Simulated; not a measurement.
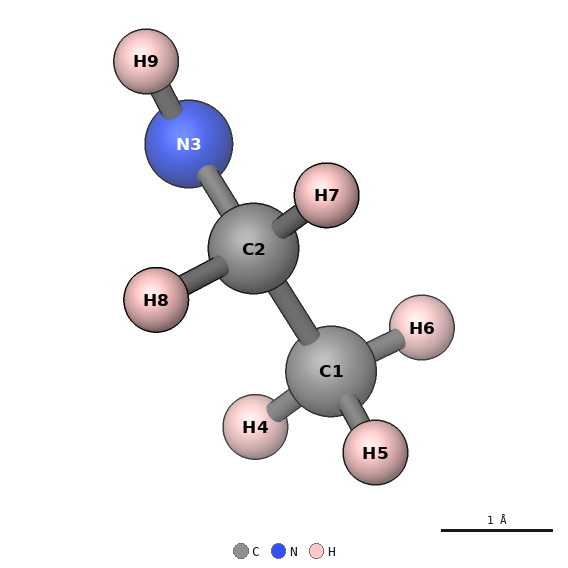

(Drawn from a calculation with the program.)

Orthographic view. Atoms fade into the background with distance from the viewer. The species is neutral and a spin doublet. Geometry: relaxed with PBE0-D4/def2-TZVP with one coordinate held away from its value at the minimum.

Give the geometry as a Z-matrix, atoms in numerical order, with these reference atoms: 2 to 1; 3 to 2, 1; 4 to 1, 2, 3; 5 to 1, 4, 2; 6 to 1, 4, 5; 7 to 2, 3, 1; 8 to 2, 7, 3; 9 to 3, 2, 7.

```
C  
C    1   1.511
N    2   1.421   1   112.8
H    1   1.091   2   110.5   3   -56.8
H    1   1.092   4   108.6   2   122.2
H    1   1.092   4   107.9   5   117.3
H    2   1.102   3   111.5   1   126.4
H    2   1.221   7   102.9   3  -115.6
H    3   1.024   2   107.3   7   -49.3
```

Run time: the run behind this (9 atoms in its input) took 8.5 s on 4 threads (processor not recorded). The program was a development build.
